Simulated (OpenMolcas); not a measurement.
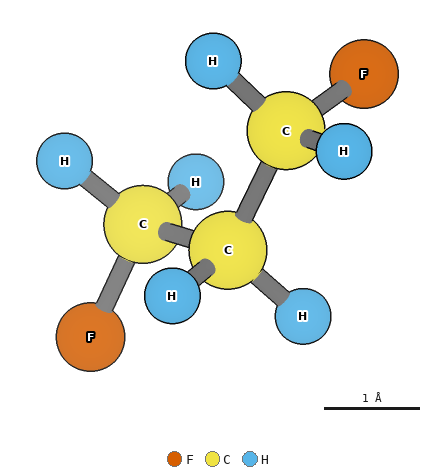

**Figure 1.** The structure as given in the input (ball-and-stick view, seen at a tilt). Bond lengths as drawn: C–C 1.51 Å, C–F 1.38 to 1.39 Å and C–H 1.09 to 1.10 Å.

C₃H₆F₂: single-point calculation (part 1 of 3)

C₃H₆F₂, SMILES FCCCF, computed with CCSD(T)/ANO-L-VDZ, RHF (OpenMolcas 26.06).

The geometry comes from this level: PBE0-D4/def2-TZVP.

## Input file
```
* C3H6F2 CCSD(T)
>>> EXPORT MOLCAS_PRINT=2
&GATEWAY
Coord
11
bohr
F     -3.71217800     2.70741062    -0.20238967
C     -1.35172110     1.89104893     0.56805167
C     -0.70864730    -0.56465017    -0.73283579
C      1.82831003    -1.58396844     0.06557350
F      3.73334293     0.07596699    -0.62587729
H     -1.40690110     1.65407728     2.62407370
H      0.01511781     3.36711401     0.10223418
H     -0.73359168    -0.29158474    -2.78092096
H     -2.15069730    -1.97703147    -0.27797871
H      1.93923695    -1.82944386     2.11800504
H      2.21740463    -3.39772757    -0.84262888
Basis
ANO-L-VDZ
Group
NoSym
&SEWARD
&SCF
PrOrbitals
0
&RASSCF
FileOrb
$Project.ScfOrb
Spin
1
Nactel
0 0 0
Inactive
21
Ras2
0
OutOrbitals
Canonical
OrbListing
Nothing
&MOTRA
JobIph
Frozen
5
&CCSDT
CCT
Triples
2
Iterations
50
Extrapolation
5 4
```

Launch command:
```bash
export MOLCAS_MEM=1860
pymolcas job.input > job.log
```

## Output
```
--- Start Module: gateway ---

                                              &GATEWAY

                       available to each process: 1.9 GB of memory, 1 thread

++    Symmetry information:
      ---------------------

                    Character Table for C1

                             E
                    a        1  x, y, xy, Rz, z, xz, Ry, yz, Rx, I
--

++    Basis set information:
      ----------------------

      Basis set label: F.ANO-L...3S2P.

      Electronic valence basis set:
      ------------------
      Associated Effective Charge   9.000000 au
      Associated Actual Charge      9.000000 au
      Nuclear Model: Point charge

      Shell  nPrim  nBasis  Cartesian Spherical Contaminant
         s      14       3        X
         p       9       2        X

      Basis set label: C.ANO-L...3S2P.

      Electronic valence basis set:
      ------------------
      Associated Effective Charge   6.000000 au
      Associated Actual Charge      6.000000 au
      Nuclear Model: Point charge

      Shell  nPrim  nBasis  Cartesian Spherical Contaminant
         s      14       3        X
         p       9       2        X

      Basis set label: F.ANO-L...3S2P.

      Electronic valence basis set:
      ------------------
      Associated Effective Charge   9.000000 au
      Associated Actual Charge      9.000000 au
      Nuclear Model: Point charge

      Shell  nPrim  nBasis  Cartesian Spherical Contaminant
         s      14       3        X
         p       9       2        X

      Basis set label: H.ANO-L...2S.

      Electronic valence basis set:
      ------------------
      Associated Effective Charge   1.000000 au
      Associated Actual Charge      1.000000 au
      Nuclear Model: Point charge

      Shell  nPrim  nBasis  Cartesian Spherical Contaminant
         s       8       2        X
--

++    Molecular structure info:
      -------------------------

                    ************************************************
                    **** Cartesian Coordinates / bohr, angstrom ****
                    ************************************************

     Center  Label                x              y              z                     x              y              z
        1      F1              -3.712178       2.707411      -0.202390             -1.964400       1.432700      -0.107100
        2      C2              -1.351721       1.891049       0.568052             -0.715300       1.000700       0.300600
        3      C3              -0.708647      -0.564650      -0.732836             -0.375000      -0.298800      -0.387800
        4      C4               1.828310      -1.583968       0.065574              0.967500      -0.838200       0.034700
        5      F5               3.733343       0.075967      -0.625877              1.975600       0.040200      -0.331200
        6      H6              -1.406901       1.654077       2.624074             -0.744500       0.875300       1.388600
        7      H7               0.015118       3.367114       0.102234              0.008000       1.781800       0.054100
        8      H8              -0.733592      -0.291585      -2.780921             -0.388200      -0.154300      -1.471600
        9      H9              -2.150697      -1.977031      -0.277979             -1.138100      -1.046200      -0.147100
       10      H10              1.939237      -1.829444       2.118005              1.026200      -0.968100       1.120800
       11      H11              2.217405      -3.397728      -0.842629              1.173400      -1.798000      -0.445900

                    ***************************************
                    *    InterNuclear Distances / bohr    *
                    ***************************************

               1 F1            2 C2            3 C3            4 C4            5 F5            6 H6
    1 F1       0.000000
    2 C2       2.613768        0.000000
    3 C3       4.473137        2.852422        0.000000
    4 C4       7.013184        4.737175        2.848266        0.000000
    5 F5       7.908199        5.529726        4.489221        2.619664        0.000000
    6 H6       3.796407        2.070369        4.084012        5.243802        6.282891        0.000000
    7 H7       3.797465        2.064946        4.084109        5.272782        5.018664        3.363972
    8 H8       4.951240        4.044946        2.066359        4.041797        4.973209        5.783849
    9 H9       4.938414        4.039329        2.069112        4.013107        6.241616        4.707451
   10 H10      7.609584        5.203348        4.091245        2.070033        3.791872        4.856713
   11 H11      8.534786        6.534511        4.074330        2.065417        3.796262        7.118592

               7 H7            8 H8            9 H9           10 H10          11 H11
    7 H7       0.000000
    8 H8       4.717968        0.000000
    9 H9       5.778859        3.333712        0.000000
   10 H10      5.896591        5.788653        4.742371        0.000000
   11 H11      7.176762        4.702497        4.627907        3.361881        0.000000

                    *******************************************
                    *    InterNuclear Distances / angstrom    *
                    *******************************************

               1 F1            2 C2            3 C3            4 C4            5 F5            6 H6
    1 F1       0.000000
    2 C2       1.383146        0.000000
    3 C3       2.367082        1.509437        0.000000
    4 C4       3.711217        2.506805        1.507237        0.000000
    5 F5       4.184839        2.926205        2.375594        1.386267        0.000000
    6 H6       2.008972        1.095592        2.161166        2.774900        3.324763        0.000000
    7 H7       2.009532        1.092722        2.161217        2.790236        2.655763        1.780137
    8 H8       2.620083        2.140493        1.093470        2.138827        2.631709        3.060681
    9 H9       2.613296        2.137521        1.094927        2.123645        3.302921        2.491076
   10 H10      4.026819        2.753493        2.164994        1.095414        2.006573        2.570062
   11 H11      4.516414        3.457914        2.156042        1.092972        2.008895        3.766997

               7 H7            8 H8            9 H9           10 H10          11 H11
    7 H7       0.000000
    8 H8       2.496641        0.000000
    9 H9       3.058040        1.764125        0.000000
   10 H10      3.120341        3.063223        2.509555        0.000000
   11 H11      3.797779        2.488454        2.448983        1.779031        0.000000

                    **************************************
                    *    Valence Bond Angles / degree    *
                    **************************************
                          Atom centers                 Phi
                      1 F1       2 C2       3 C3       109.76
                      1 F1       2 C2       6 H6       107.72
                      1 F1       2 C2       7 H7       107.94
                      3 C3       2 C2       6 H6       111.12
                      3 C3       2 C2       7 H7       111.30
                      6 H6       2 C2       7 H7       108.87
                      2 C2       3 C3       4 C4       112.40
                      2 C2       3 C3       8 H8       109.61
                      2 C2       3 C3       9 H9       109.29
                      4 C4       3 C3       8 H8       109.63
                      4 C4       3 C3       9 H9       108.35
                      8 H8       3 C3       9 H9       107.44
                      3 C3       4 C4       5 F5       110.30
                      3 C3       4 C4      10 H10      111.60
                      3 C3       4 C4      11 H11      111.03
                      5 F5       4 C4      10 H10      107.33
                      5 F5       4 C4      11 H11      107.66
                     10 H10      4 C4      11 H11      108.77

           ***************************************************************
           *              Valence Dihedral Angles / degree               *
           ***************************************************************
                    Atom centers                       Phi1     Phi2     Theta
           1 F1       2 C2       3 C3       4 C4        109.76   112.40  -178.92
           1 F1       2 C2       3 C3       8 H8        109.76   109.61    58.91
           1 F1       2 C2       3 C3       9 H9        109.76   109.29   -58.58
           6 H6       2 C2       3 C3       8 H8        111.12   109.61   177.96
           6 H6       2 C2       3 C3       9 H9        111.12   109.29    60.46
           7 H7       2 C2       3 C3       8 H8        111.30   109.61   -60.52
           7 H7       2 C2       3 C3       9 H9        111.30   109.29  -178.01
           4 C4       3 C3       2 C2       6 H6        112.40   111.12   -59.87
           4 C4       3 C3       2 C2       7 H7        112.40   111.30    61.65
           2 C2       3 C3       4 C4       5 F5        112.40   110.30   -63.02
           2 C2       3 C3       4 C4      10 H10       112.40   111.60    56.19
           2 C2       3 C3       4 C4      11 H11       112.40   111.03   177.72
           8 H8       3 C3       4 C4      10 H10       109.63   111.60   178.35
           8 H8       3 C3       4 C4      11 H11       109.63   111.03   -60.12
           9 H9       3 C3       4 C4      10 H10       108.35   111.60   -64.68
           9 H9       3 C3       4 C4      11 H11       108.35   111.03    56.85
           5 F5       4 C4       3 C3       8 H8        110.30   109.63    59.14
           5 F5       4 C4       3 C3       9 H9        110.30   108.35   176.11
--

            Nuclear Potential Energy            184.50352900 au

--- Stop Module: gateway /rc=_RC_ALL_IS_WELL_ ---

--- Start Module: seward ---

                                              &SEWARD

                       available to each process: 1.9 GB of memory, 1 thread

               SEWARD will generate:
                  Multipole Moment integrals up to order  2
                  Kinetic Energy integrals
                  Nuclear Attraction integrals (point charge)
                  One-Electron Hamiltonian integrals
                  Velocity integrals
                  Orbital angular momentum around ( -0.0313   0.5909  -0.1996 )
                  Velocity quadrupole around ( -0.0313   0.5909  -0.1996 )
                  Two-Electron Repulsion integrals

                   Integrals are discarded if absolute value <: 1.00E-14
                   Integral cutoff threshold is set to       <: 1.00E-16

            Nuclear Potential Energy            184.50352900 au

      Basis set specifications :
      Symmetry species         a
      Basis functions           57

--- Stop Module: seward /rc=_RC_ALL_IS_WELL_ ---
--- Module seward spent 2 seconds ---

--- Start Module: scf ---

                                                &SCF

                       available to each process: 1.9 GB of memory, 1 thread

++    Input section:
      --------------

      Header of the integral files:

      Cartesian coordinates in angstrom:
      -----------------------------------------------------
      No.  Label        X            Y            Z
      -----------------------------------------------------
       1   F1        -1.96440000   1.43270000  -0.10710000
       2   C2        -0.71530000   1.00070000   0.30060000
       3   C3        -0.37500000  -0.29880000  -0.38780000
       4   C4         0.96750000  -0.83820000   0.03470000
       5   F5         1.97560000   0.04020000  -0.33120000
       6   H6        -0.74450000   0.87530000   1.38860000
       7   H7         0.00800000   1.78180000   0.05410000
       8   H8        -0.38820000  -0.15430000  -1.47160000
       9   H9        -1.13810000  -1.04620000  -0.14710000
      10   H10        1.02620000  -0.96810000   1.12080000
      11   H11        1.17340000  -1.79800000  -0.44590000
      -----------------------------------------------------
      Nuclear repulsion energy =  184.50352900
--

++    Orbital specifications:
      -----------------------

      Symmetry species               1
                                     a
      Frozen orbitals                0
      Occupied orbitals             21
      Secondary orbitals            36
      Deleted orbitals               0
      Total number of orbitals      57
      Number of basis functions     57
--

      Molecular charge                           0.000

++    Optimization specifications:
      ----------------------------

      SCF Algorithm: Conventional
      Minimized density differences are used
      Number of density matrices in core                 5
      Maximum number of NDDO SCF iterations            400
      Maximum number of HF SCF iterations              400
      Threshold for SCF energy change             1.00E-09
      Threshold for density matrix                1.00E-04
      Threshold for Fock matrix                   1.50E-04
      Threshold for linear dependence             1.00E-09
      Threshold at which DIIS is turned on        1.50E-01
      Maximum depth in the DIIS procedure                5
      Maximum depth in the BFGS Hessian update          30
      Threshold at which QNR/C2DIIS is turned on  7.50E-02
      Threshold for Norm(delta) (QNR/C2DIIS)      1.00E-03
      All orbitals punched on: SCFORB
--

      Input vectors read from INPORB
      Orbital file label: *Guess orbitals

++ Convergence information
                                   SCF        iterations: Energy and convergence statistics

Iter     Tot. SCF        One-elec.       Two-elec.     Energy      Max Dij or  Max Fij      DNorm      TNorm      AccCon     Time
         Energy          Energy          Energy        Change      Delta Norm                                                in Sec.
   1  -315.184134749  -796.327333903   296.639670157   0.00E+00    2.77E-01*   1.21E-01*    8.90E+00   1.11E+02   None         0.
   2  -315.777998429  -801.708176714   301.426649288  -5.94E-01*   1.20E-01*   7.26E-02*    3.32E+00   1.13E+02   EDIIS        0.
   3  -315.892587110  -802.519349009   302.123232902  -1.15E-01*   1.62E-02*   3.32E-02*    1.21E+00   1.12E+02   c2DIIS       0.
   4  -315.953317439  -801.407126561   300.950280124  -6.07E-02*   1.56E-02*   3.59E-03*    2.57E-01   1.12E+02   QNRc2DIIS    0.
   5  -315.953799786  -801.805320862   301.347992078  -4.82E-04*   5.27E-03*   2.54E-03*    8.78E-02   1.12E+02   QNRc2DIIS    0.
   6  -315.953898065  -801.690446139   301.233019077  -9.83E-05*   1.66E-03*   4.39E-04*    2.06E-02   1.12E+02   QNRc2DIIS    0.
   7  -315.953902488  -801.669353956   301.211922471  -4.42E-06*   4.33E-04    1.17E-04     3.44E-03   1.12E+02   QNRc2DIIS    0.
   8  -315.953903135  -801.675413143   301.217981011  -6.47E-07*   1.90E-04    2.64E-05     8.75E-04   1.12E+02   QNRc2DIIS    0.
   9  -315.953903189  -801.676137671   301.218705485  -5.42E-08*   3.61E-05    6.20E-06     3.41E-04   1.12E+02   QNRc2DIIS    0.
  10  -315.953903191  -801.676092698   301.218660510  -2.16E-09*   9.91E-06    2.05E-06     1.10E-04   1.12E+02   QNRc2DIIS    0.
  11  -315.953903191  -801.676075933   301.218643745  -2.47E-10    2.42E-06    4.29E-07     3.24E-05   1.12E+02   QNRc2DIIS    0.

       Convergence after  11 Iterations
--

 *****************************************************************************************************************************
 *                                             SCF/KS-DFT Program, Final results                                             *
 *                                                       Final Results                                                       *
 *****************************************************************************************************************************

::    Total SCF energy                               -315.9539031914
      One-electron energy                            -801.6760759334
      Two-electron energy                             301.2186437446
      Nuclear repulsion energy                        184.5035289974
      Kinetic energy (interpolated)                   316.5617006256
      Virial theorem                                    0.9980800033
      Total spin, S(S+1)                                0.0000000000
      Total spin, S                                     0.0000000000
      Max non-diagonal density matrix element           0.0000011132
      Max non-diagonal Fock matrix element              0.0000001428

      No orbitals printed

++    Molecular charges:
      ------------------

      Mulliken charges per centre
      ---------------------------

                F1      C2      C3      C4      F5      H6      H7      H8      H9      H10     H11
      Total    9.3883  5.8748  6.2632  5.8799  9.3937  0.8958  0.8481  0.8407  0.8575  0.8931  0.8647

      N-E     -0.3883  0.1252 -0.2632  0.1201 -0.3937  0.1042  0.1519  0.1593  0.1425  0.1069  0.1353

      Total electronic charge=   42.000000

      Total            charge=   -0.000000
--

++    Static properties:
      ------------------

      LoProp Charges per center

                   F1       C2       C3       C4       F5       H6       H7       H8       H9       H10
      Nuclear      9.0000   6.0000   6.0000   6.0000   9.0000   1.0000   1.0000   1.0000   1.0000   1.0000
      Electronic  -9.3705  -5.8975  -6.2247  -5.8991  -9.3756  -0.8826  -0.8667  -0.8688  -0.8679  -0.8799

      Total       -0.3705   0.1025  -0.2247   0.1009  -0.3756   0.1174   0.1333   0.1312   0.1321   0.1201

                   H11
      Nuclear      1.0000
      Electronic  -0.8666

      Total        0.1334
--
```

The OpenMolcas run behind this (11 atoms in its input) took 19 s on one thread of Arm Neoverse V1. The host was shared, so the time is rough.
